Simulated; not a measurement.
Geometry relaxation, with input and output: CH$_{5}$GaO (part 1 of 2)

The run: geometry relaxation of CH$_{5}$GaO. Method and program: RHF/def2-SVP.

The input holds or restrains some coordinates. It belongs to a series of runs on one base structure; here: pulled along the bonds that form and break, towards end B. Figures and captions count atoms from 1; the log counts them from 0 in places.

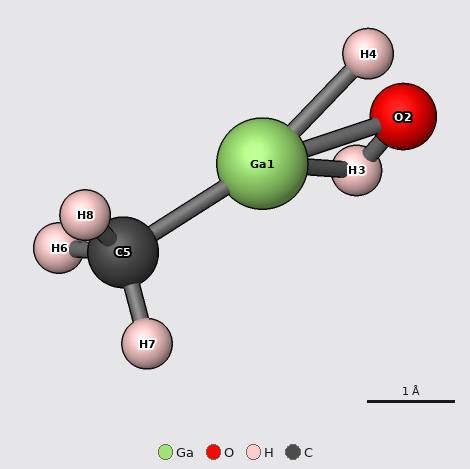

Fig. 1: The starting structure (ball-and-stick view, seen at a tilt; atoms are numbered from 1 in the order of the input). Sticks mark near contacts. Bond lengths as drawn: C–Ga 1.98 Å, C–H 1.11 Å, Ga–H 1.77 to 1.92 Å, Ga–O 1.99 Å and H–O 1.01 Å.

**Input**
```yaml
crystal:
  periodic: [false, false, false]
  atoms:
    - { symbol: Ga, position_ang: [0.0, 0.0, 0.0] }
    - { symbol: O, position_ang: [1.2796, 0.0, 1.524] }
    - { symbol: H, position_ang: [0.3701, -0.2814, 1.8612] }
    - { symbol: H, position_ang: [1.7552, 0.0, 0.2282] }
    - { symbol: C, position_ang: [-1.7147, 0.0, -0.99] }
    - { symbol: H, position_ang: [-2.2748, -0.9305, -0.7608] }
    - { symbol: H, position_ang: [-2.3188, 0.8797, -0.6846] }
    - { symbol: H, position_ang: [-1.513, 0.0508, -2.0803] }
basis:
  gaussian: { orbitals: def2-SVP }
hamiltonian:
  xc: hf
relax:
  f_tol: 0.15
  max_steps: 25
  restrain:
    - { distance: [1, 3], at: 1.01, k: 30.0 }
    - { distance: [0, 1], at: 2.99, k: 30.0 }
    - { distance: [0, 3], at: 2.77, k: 30.0 }
output:
  orbitals: {}
```

Machine: 1 thread of Arm Neoverse V1, 24 GiB of memory available, shared host.

Command:
```bash
dft run input.yaml --threads 1 --pin off --max-ram 2048MiB --backend cpu --events-out ev --progress --plain --runs-dir out
```

**What the program printed**
```
The last accepted step is kept in [file] (removed where the run ends without a failure and the disk answers)
Engine: dft, aarch64-unknown-linux-gnu
Functional definition: HF
  exchange = exact_x
  correlation = 0
917 factors; integrals over basis functions are off by at most 4.0e-4 eV
mean field evaluation 1: about -55462.4558 eV, gradient 4.3e1 eV
mean field evaluation 2: about -55462.4899 eV, gradient 4.2e1 eV
mean field evaluation 4: about -55466.5494 eV, gradient 4.3e0 eV
mean field evaluation 8: about -55466.6773 eV, gradient 4.3e-1 eV
mean field -55466.68385113 eV, -2038.3630348605 hartree, gradient 1.5e-5 eV, S^2 0.000000; 0 other end points of the search recorded, 0 dependent functions left out
the calculation of the forces begins
reference -55466.68385113 eV, -2038.3630348605 hartree; 25, 25 occupied and 60, 60 virtual orbitals, 917 factors
relax step   1: F+E_penalty+E_count = -55466.68385113 eV  Δ(F+E_penalty+E_count) = +0.000e0 eV  max|allowed force component| = 3.580e0 eV/Å  E_restraint = 32.05903512 eV  max|allowed force component, restraints' pulls added| = 4.549e1 eV/Å  Δτ_max = 0.0000 Å  (42 SCF iters, accepted)
  distance O 1 - H 3 = 1.3803 Å
  distance Ga 0 - O 1 = 1.9900 Å
  distance Ga 0 - H 3 = 1.7700 Å
these checks for a lower state are left out or cut short: starts, cluster_reference, orbital_swaps, neighbouring_geometries, increment
917 factors; integrals over basis functions are off by at most 3.8e-4 eV
mean field evaluation 16: about -55465.2559 eV, gradient 2.0e1 eV
mean field -55465.98450591 eV, -2038.3373343976 hartree, gradient 1.9e-5 eV, S^2 0.000000; 0 other end points of the search recorded, 0 dependent functions left out
[... from here on the field's lines of each further geometry are left out, up to the last ...]
relax step   2: F+E_penalty+E_count = -55465.98450591 eV  Δ(F+E_penalty+E_count) = +6.993e-1 eV  max|allowed force component| = 5.662e0 eV/Å  E_restraint = 17.73271517 eV  max|allowed force component, restraints' pulls added| = 3.007e1 eV/Å  Δτ_max = 0.1941 Å  (47 SCF iters, accepted)
relax step   3: F+E_penalty+E_count = -55465.93553219 eV  Δ(F+E_penalty+E_count) = +4.897e-2 eV  max|allowed force component| = 8.475e0 eV/Å  E_restraint = 6.68525064 eV  max|allowed force component, restraints' pulls added| = 1.636e1 eV/Å  Δτ_max = 0.1949 Å  (45 SCF iters, accepted)
relax step   4: F+E_penalty+E_count = -55467.18399003 eV  Δ(F+E_penalty+E_count) = -1.248e0 eV  max|allowed force component| = 9.620e0 eV/Å  E_restraint = 1.40588494 eV  max|allowed force component, restraints' pulls added| = 8.457e0 eV/Å  Δτ_max = 0.1950 Å  (36 SCF iters, accepted)
relax step   5: F+E_penalty+E_count = -55469.31000729 eV  Δ(F+E_penalty+E_count) = -2.126e0 eV  max|allowed force component| = 5.089e0 eV/Å  E_restraint = 0.09591232 eV  max|allowed force component, restraints' pulls added| = 2.852e0 eV/Å  Δτ_max = 0.1948 Å  (35 SCF iters, accepted)
relax step   6: F+E_penalty+E_count = -55470.49041056 eV  Δ(F+E_penalty+E_count) = -1.180e0 eV  max|allowed force component| = 2.258e0 eV/Å  E_restraint = 0.04823058 eV  max|allowed force component, restraints' pulls added| = 2.544e0 eV/Å  Δτ_max = 0.1939 Å  (33 SCF iters, accepted)
relax step   7: F+E_penalty+E_count = -55470.78703252 eV  Δ(F+E_penalty+E_count) = -2.966e-1 eV  max|allowed force component| = 2.266e0 eV/Å  E_restraint = 0.04034340 eV  max|allowed force component, restraints' pulls added| = 2.461e0 eV/Å  Δτ_max = 0.1997 Å  (34 SCF iters, accepted)
relax step   8: F+E_penalty+E_count = -55470.97200489 eV  Δ(F+E_penalty+E_count) = -1.850e-1 eV  max|allowed force component| = 1.443e0 eV/Å  E_restraint = 0.03164338 eV  max|allowed force component, restraints' pulls added| = 7.688e-1 eV/Å  Δτ_max = 0.1998 Å  (32 SCF iters, accepted)
relax step   9: F+E_penalty+E_count = -55471.07177716 eV  Δ(F+E_penalty+E_count) = -9.977e-2 eV  max|allowed force component| = 1.147e0 eV/Å  E_restraint = 0.03116219 eV  max|allowed force component, restraints' pulls added| = 4.924e-1 eV/Å  Δτ_max = 0.2000 Å  (32 SCF iters, accepted)
relax step  10: F+E_penalty+E_count = -55471.09716833 eV  Δ(F+E_penalty+E_count) = -2.539e-2 eV  max|allowed force component| = 2.780e0 eV/Å  E_restraint = 0.06382581 eV  max|allowed force component, restraints' pulls added| = 2.448e0 eV/Å  Δτ_max = 0.1950 Å  (34 SCF iters, rejected (line search))
relax step  11: F+E_penalty+E_count = -55471.11505550 eV  Δ(F+E_penalty+E_count) = -4.328e-2 eV  max|allowed force component| = 1.142e0 eV/Å  E_restraint = 0.02589674 eV  max|allowed force component, restraints' pulls added| = 7.574e-1 eV/Å  Δτ_max = 0.0946 Å  (32 SCF iters, accepted)
relax step  12: F+E_penalty+E_count = -55471.16406622 eV  Δ(F+E_penalty+E_count) = -4.901e-2 eV  max|allowed force component| = 9.571e-1 eV/Å  E_restraint = 0.02548271 eV  max|allowed force component, restraints' pulls added| = 6.094e-1 eV/Å  Δτ_max = 0.0974 Å  (32 SCF iters, accepted)
relax step  13: F+E_penalty+E_count = -55471.22772301 eV  Δ(F+E_penalty+E_count) = -6.366e-2 eV  max|allowed force component| = 8.902e-1 eV/Å  E_restraint = 0.02628049 eV  max|allowed force component, restraints' pulls added| = 2.804e-1 eV/Å  Δτ_max = 0.1500 Å  (33 SCF iters, accepted)
relax step  14: F+E_penalty+E_count = -55471.24952546 eV  Δ(F+E_penalty+E_count) = -2.180e-2 eV  max|allowed force component| = 8.635e-1 eV/Å  E_restraint = 0.02687409 eV  max|allowed force component, restraints' pulls added| = 1.887e-1 eV/Å  Δτ_max = 0.0603 Å  (34 SCF iters, accepted)
relax step  15: F+E_penalty+E_count = -55471.26309424 eV  Δ(F+E_penalty+E_count) = -1.357e-2 eV  max|allowed force component| = 1.216e0 eV/Å  E_restraint = 0.02779207 eV  max|allowed force component, restraints' pulls added| = 6.005e-1 eV/Å  Δτ_max = 0.0624 Å  (35 SCF iters, accepted)
relax step  16: F+E_penalty+E_count = -55471.28987945 eV  Δ(F+E_penalty+E_count) = -2.679e-2 eV  max|allowed force component| = 8.501e-1 eV/Å  E_restraint = 0.02625612 eV  max|allowed force component, restraints' pulls added| = 1.665e-1 eV/Å  Δτ_max = 0.1251 Å  (34 SCF iters, accepted)
relax step  17: F+E_penalty+E_count = -55471.28974037 eV  Δ(F+E_penalty+E_count) = +1.391e-4 eV  max|allowed force component| = 9.412e-1 eV/Å  E_restraint = 0.02555295 eV  max|allowed force component, restraints' pulls added| = 2.327e-1 eV/Å  Δτ_max = 0.0226 Å  (35 SCF iters, accepted)
relax step  18: F+E_penalty+E_count = -55471.30061013 eV  Δ(F+E_penalty+E_count) = -1.087e-2 eV  max|allowed force component| = 8.780e-1 eV/Å  E_restraint = 0.02556496 eV  max|allowed force component, restraints' pulls added| = 5.731e-2 eV/Å  Δτ_max = 0.0894 Å  (32 SCF iters, accepted)
relax step  19: F+E_penalty+E_count = -55471.30755123 eV  Δ(F+E_penalty+E_count) = -6.941e-3 eV  max|allowed force component| = 1.038e0 eV/Å  E_restraint = 0.02496059 eV  max|allowed force component, restraints' pulls added| = 3.187e-1 eV/Å  Δτ_max = 0.1955 Å  (32 SCF iters, accepted)
relax step  20: F+E_penalty+E_count = -55471.31138265 eV  Δ(F+E_penalty+E_count) = -3.831e-3 eV  max|allowed force component| = 9.740e-1 eV/Å  E_restraint = 0.02645567 eV  max|allowed force component, restraints' pulls added| = 2.862e-1 eV/Å  Δτ_max = 0.0824 Å  (32 SCF iters, accepted)
the calculation of the forces begins
reference -55471.31337978 eV, -2038.5331669002 hartree; 25, 25 occupied and 60, 60 virtual orbitals, 916 factors
relax step  21: F+E_penalty+E_count = -55471.31337978 eV  Δ(F+E_penalty+E_count) = -1.997e-3 eV  max|allowed force component| = 9.673e-1 eV/Å  E_restraint = 0.02641268 eV  max|allowed force component, restraints' pulls added| = 3.689e-2 eV/Å  Δτ_max = 0.0424 Å  (32 SCF iters, accepted)
  distance O 1 - H 3 = 0.9692 Å
  distance Ga 0 - O 1 = 2.9838 Å
  distance Ga 0 - H 3 = 2.7775 Å
916 factors; integrals over basis functions are off by at most 9.5e-4 eV
mean field evaluation 160: about -55467.5898 eV, gradient 3.9e1 eV
```

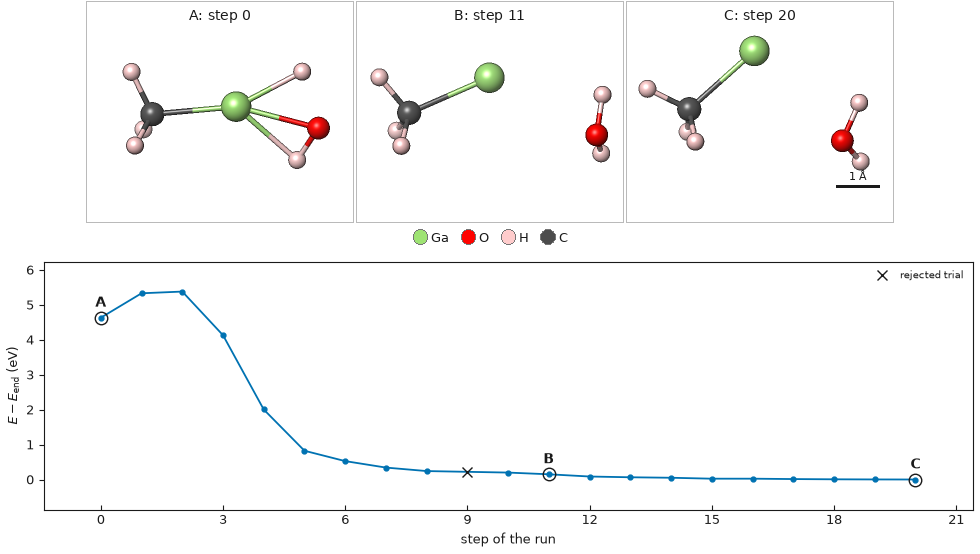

Fig. 2: Frames of the restrained relaxation (ball-and-stick view, seen at a tilt) above the curves, on which the letters mark them (the first geometry is step 0 here and step 1 in the log).

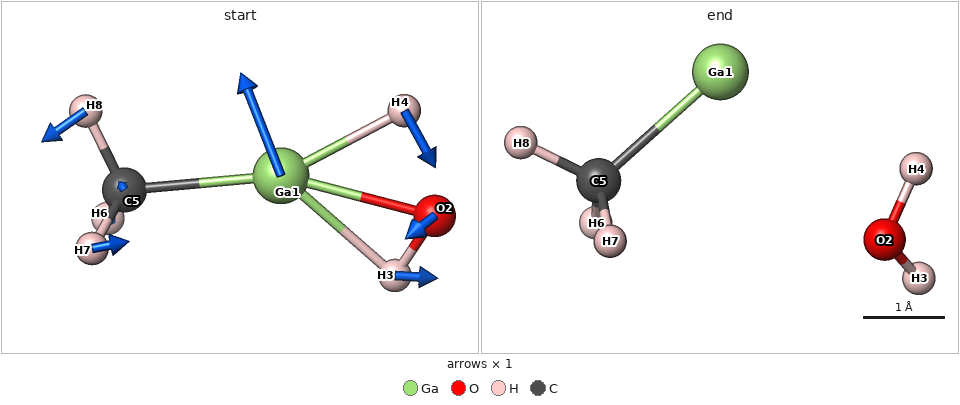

Fig. 3: Before (left) and after (right) the restrained relaxation, at one scale (ball-and-stick view, seen at a tilt). The blue arrows give the displacements, at true length. The atom that moves furthest after the best rigid fit is Ga1 (1.41 Å). By element the largest moves are Ga 1.41 Å, H 0.83 Å, O 0.51 Å, C 0.14 Å. Distances before and after: Ga1–H3 1.918 → 3.580 Å, Ga1–H4 1.770 → 2.778 Å, Ga1–O2 1.990 → 2.984 Å, O2–H4 1.380 → 0.969 Å. New bonds form: O2–H4 (1.38 → 0.97 Å). Bonds break: Ga1–H4 (1.77 → 2.78 Å), Ga1–O2 (1.99 → 2.98 Å). Among the angles that change: Ga1–C5–H8 109.5° → 111.8°, H6–C5–H7 109.4° → 107.4°. Over 20 geometry steps the energy falls by 4.630 eV. The largest force component goes from 3.6 to 0.97 eV/Å. The line search rejected the trial step at point 9 (counted from 0) and went back. (Atoms are counted from 1 in the order of the input.)

```
mean field -55471.31337978 eV, -2038.5331669002 hartree, gradient 1.4e-5 eV, S^2 0.000000; 1 other end points of the search recorded, 0 dependent functions left out
the calculation of the forces begins
reference -55471.31337978 eV, -2038.5331669002 hartree; 25, 25 occupied and 60, 60 virtual orbitals, 916 factors
Total energy: -55471.31337978 eV, -2038.5331669002 hartree
Atom 0 at     0.228006    -0.444319    -1.349946 Å, force    -0.064617    -0.002032    -0.023825 eV/Å
Atom 1 at     0.917986     0.259565     1.466326 Å, force     0.967279    -0.380922    -0.797980 eV/Å
Atom 2 at     0.855141    -0.366089     2.173811 Å, force    -0.004453     0.003861    -0.005159 eV/Å
Atom 3 at     1.703051    -0.001473     0.961491 Å, force    -0.882578     0.370503     0.824214 eV/Å
Atom 4 at    -1.744058     0.003058    -1.082441 Å, force     0.013410     0.010543     0.036891 eV/Å
Atom 5 at    -2.269990    -0.814999    -0.575753 Å, force    -0.004051    -0.012013    -0.008228 eV/Å
Atom 6 at    -1.854336     0.897819    -0.459865 Å, force    -0.012294     0.005788    -0.018514 eV/Å
Atom 7 at    -2.252201     0.185039    -2.035922 Å, force    -0.012696     0.004272    -0.007399 eV/Å
Dipole moment:     0.097410    -0.231102     0.272251 e Å
```

**Trajectory as extended XYZ (Å, eV, eV/Å), 21 frames, from step=1 to step=21**
```
8
Properties=species:S:1:pos:R:3:forces:R:3 step=1 energy=-55466.68385
Ga    0.0000    0.0000    0.0000    3.5501   0.4587  -3.1840
O     1.2796    0.0000    1.5240   -3.5800  -0.0038   3.2461
H     0.3701   -0.2814    1.8612    2.2358  -0.1291   1.1418
H     1.7552    0.0000    0.2282   -1.2433  -0.3278  -2.3091
C    -1.7147    0.0000   -0.9900   -1.2771   0.0228   0.9078
H    -2.2748   -0.9305   -0.7608    0.0423   0.5800  -0.2698
H    -2.3188    0.8797   -0.6846    0.0390  -0.5647  -0.3332
H    -1.5130    0.0508   -2.0803    0.2332  -0.0363   0.8005
8
Properties=species:S:1:pos:R:3:forces:R:3 step=2 energy=-55465.98451
Ga   -0.1592    0.0029   -0.1110    5.6623   0.1997  -0.9428
O     1.3436   -0.0027    1.5676   -0.6997   0.1813   0.2877
H     0.3933   -0.2795    1.8651    2.9030   0.0688  -0.7328
H     1.8560   -0.0022    0.2972   -3.2842  -0.5131   2.4516
C    -1.7399    0.0001   -0.9963   -3.7930   0.0752  -0.9141
H    -2.2769   -0.9292   -0.7622   -0.3417   0.2493  -0.2912
H    -2.3212    0.8784   -0.6862   -0.4047  -0.2352  -0.3450
H    -1.5120    0.0506   -2.0765   -0.0420  -0.0259   0.4866
8
Properties=species:S:1:pos:R:3:forces:R:3 step=3 energy=-55465.93553
Ga   -0.3107    0.0047   -0.2336    8.4749   0.0120   2.3203
O     1.4578   -0.0039    1.5959    0.1589  -0.4233  -1.6627
H     0.4348   -0.2743    1.8429    5.0667   0.8184  -2.1512
H     1.9215   -0.0087    0.4405   -3.9081  -0.4970   6.0219
C    -1.7895    0.0009   -1.0166   -7.7268   0.0618  -3.8476
H    -2.2846   -0.9304   -0.7651   -0.7382  -0.1414  -0.2958
H    -2.3299    0.8799   -0.6894   -0.8485   0.1761  -0.3119
H    -1.5158    0.0505   -2.0769   -0.4790  -0.0066  -0.0730
```

The run behind this (8 atoms in its input) took 37 s of wall time on one thread of Arm Neoverse V1. The machine was shared, and the program was a development build.
